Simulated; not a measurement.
```sh
dft run in.yaml --threads 2 --pin off --events-out ev --progress --plain --max-ram 4352MiB
```

```yaml
crystal:
  periodic: [false, false, false]
  atoms:
    - {symbol: B, position_ang: [1.046141, -2.363549, 1.576229]}
    - {symbol: C, position_ang: [0.315944, -1.294730, 0.773453]}
    - {symbol: C, position_ang: [-0.264026, -0.443331, 0.135584]}
    - {symbol: Cl, position_ang: [-1.873410, 2.418890, -1.659517]}
    - {symbol: H, position_ang: [-1.245980, 3.362905, -1.064303]}
    - {symbol: H, position_ang: [-0.773180, 0.313830, -0.424865]}
basis:
  gaussian: {orbitals: def2-TZVPP}
hamiltonian: {xc: {name: B3LYP}, dispersion: d4}
```

Describe the molecule in this file.

It has 6 atoms: 2 carbon, 2 hydrogen, 1 boron and 1 chlorine (C2H2BCl). Judged by distances it falls into 2 fragments: C2HB, HCl. All atoms lie on one plane. Coordination: 2 C linear.

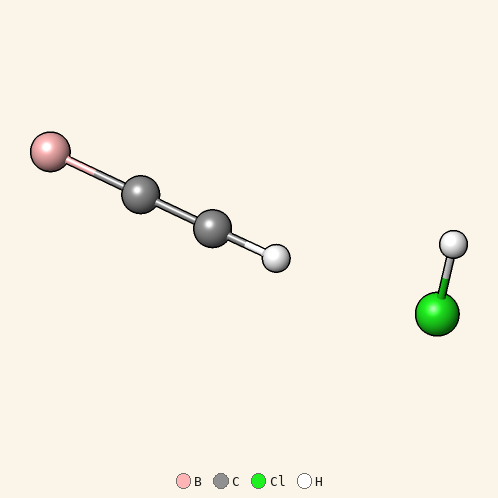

Cost: the B3LYP-D4/def2-TZVPP run behind this (6 atoms in its input) took 1.9 s (wall time) on 2 threads of Arm Neoverse V2. The host was shared with other jobs. The program was a development build.
